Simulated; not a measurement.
## Redistribution: C2H2F2 + C3H6I2 → C2H2FI + C3H6FI

Species: C2H2F2 (1,2-difluoroethene) `F/C=C/F`, singlet; C3H6I2 (1,2-diiodopropane) `CC(I)CI`, singlet; C2H2FI `F/C=C/I`, singlet; C3H6FI `CC(I)CF`, singlet. The partners trade F for I; both sit on C, so the bond types are kept.

Shapes, held fixed at every level: PBE0-D4/def2-TZVP. Flexible molecules stand in one conformer, not always the lowest. Programs: an electronic-structure code. Electronic energies: no zero-point or thermal term.

| level | kind | ΔE (kJ/mol) | less CCSD(T)/def2-TZVPP |
| --- | --- | --- | --- |
| PBE-D4/def2-TZVPP | GGA | +5.2 | +4.7 |
| r2SCAN-D4/def2-TZVPP | meta-GGA | +1.8 | +1.3 |
| PBE0-D4/def2-TZVPP | global hybrid | +3.5 | +3.0 |
| wB97X-V/def2-TZVPP | range-separated hybrid | -3.1 | -3.6 |
| MP2/def2-TZVPP | perturbation theory | +3.0 | +2.5 |
| CCSD/def2-TZVPP | coupled cluster or CI | -1.5 | -2.0 |
| CCSD(T)/def2-TZVPP | coupled cluster or CI | +0.5 | 0.0 |

The highest level, CCSD(T)/def2-TZVPP, gives ΔE = +0.5 kJ/mol; the levels span -3.1 to +5.2. That is about zero within the method's error. They disagree on the sign: 5 of 7 are positive. The column of differences is taken from that level and isn't an error. No measured value is set beside it here. For atoms past krypton def2 sets carry core potentials with scalar relativity. Correlated rows may include outer-core shells of I, which these sets cover unevenly.

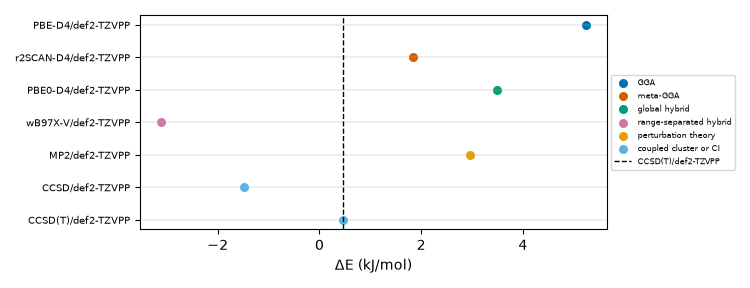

The values of the table, level by level.

Cost: 23 timed runs behind this (inputs of 6 to 11 atoms) took 0.55 s to 5.7 min of wall time each (median 4.9 s), on 2 to 4 threads of various AMD EPYC, Arm Neoverse and Intel Xeon processors (where recorded), plus one NVIDIA H100 GPU for 6 of the runs. Some hosts and some GPUs were shared, so the times are rough. The program was a development build.
